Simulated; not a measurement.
C5B (doublet)

```xyz
6

B    -0.4644   -0.9397   -0.0079
C     1.1023    0.0133    0.0212
C    -1.6186    0.0022   -0.0331
C    -0.6587    0.8839   -0.0176
C     0.9846   -1.2849    0.0240
C     0.6548    1.3251    0.0134
```

Geometry: PBE-D4/def2-SVP.

All numbers below come from an electronic-structure code, UKS PBE0-D4/def2-TZVP.

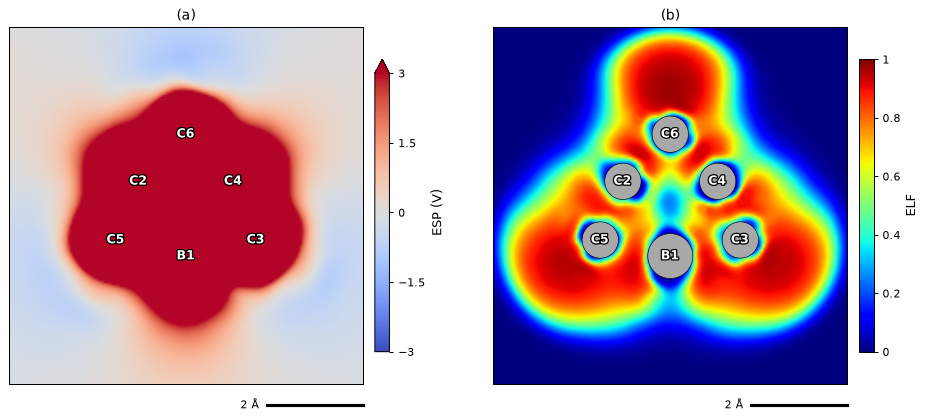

Figure 1. (a) electrostatic potential; (b) ELF on the molecular plane. Grey discs cover the atomic cores in the ELF map.

**Interpret the plot.**

The plane passes through B and C nuclei.
C–C (1.30 Å): the ELF peaks at about 0.90 between the atoms; a short, multiple covalent bond.
C–B (1.49 Å): the ELF peaks at about 0.85 between the atoms: localised, covalent bonding.
C–C (1.39 Å): the ELF peaks at about 0.90 between the atoms; localised, covalent bonding.
The ELF also peaks beside C5, C3 and C6, away from the bonds: non-bonding electrons, paired or unpaired.
In this plane, outside the dense part of the molecule, the potential is most negative (−1.0 V) near C6.

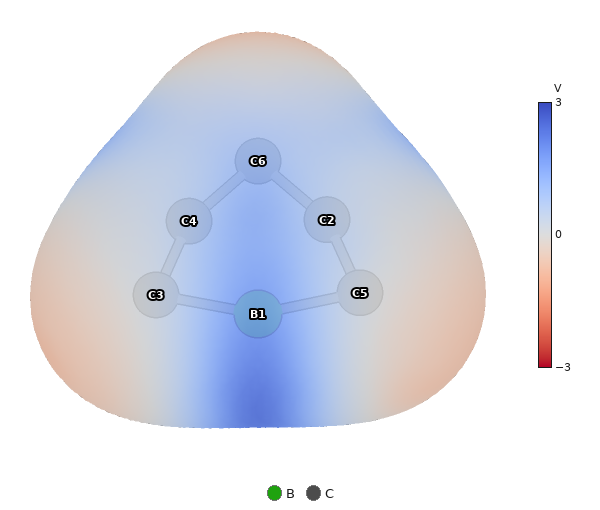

Figure 2. The molecular electrostatic potential painted on the density surface at 0.002 e/bohr³, seen at a tilt; the colour scale runs from red (negative) to blue (positive).

**Where is the surface potential most negative and most positive?**

The most negative region (about −0.9 V) lies over C6, the most positive (about +2.3 V) over B1.

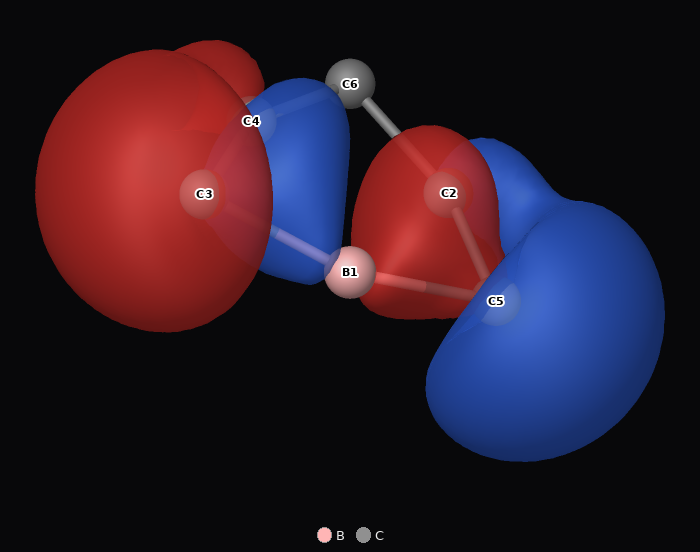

Figure 3. The HOMO−1 (β) at ±0.1 Å⁻³ᐟ² (red and blue are the two phases), seen at an oblique angle.

**Describe this orbital and give its energy.**

Its weight (Hirshfeld) is mainly on C3 (about 35 %), C5 (about 35 %), C2 (about 10 %), C4 (about 10 %) and B1 (about 5 %); it is symmetric in the molecular plane (an in-plane orbital: σ, lone-pair or in-plane π type). Its energy is −9.01 eV.

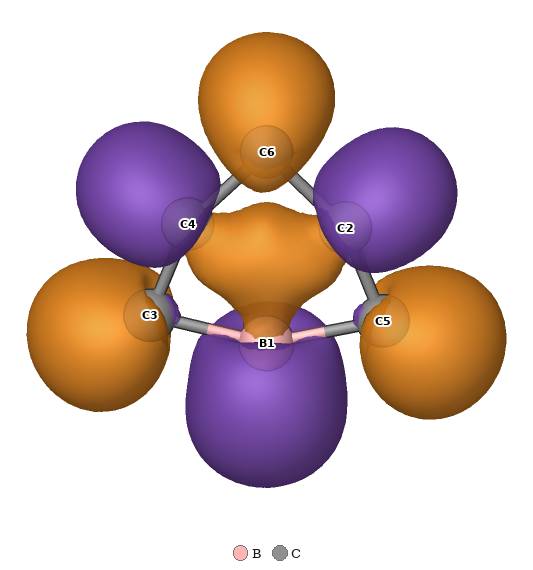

Figure 4. One frontier orbital at ±0.08 Å⁻³ᐟ² (orange and purple are the two phases), seen at a tilt.

**Which orbital is it: HOMO (α) or LUMO (α)?**

The LUMO (α), at −4.14 eV. By Hirshfeld shares it lies mainly on B1 (about 25 %), C3 (about 15 %), C5 (about 15 %), C2 (about 15 %), C4 (about 15 %) and C6 (about 15 %); it is symmetric in the molecular plane (an in-plane orbital: σ, lone-pair or in-plane π type).

The PBE0-D4/def2-TZVP single point behind this (6 atoms in its input) needed 2.2 s (wall time) on 4 threads of Intel Xeon Platinum 8488C. Command: `dft run in.yaml --threads 4 --pin off --events-out ev --progress --plain --max-ram 4787MiB`. The host was shared, and the program was a development build.
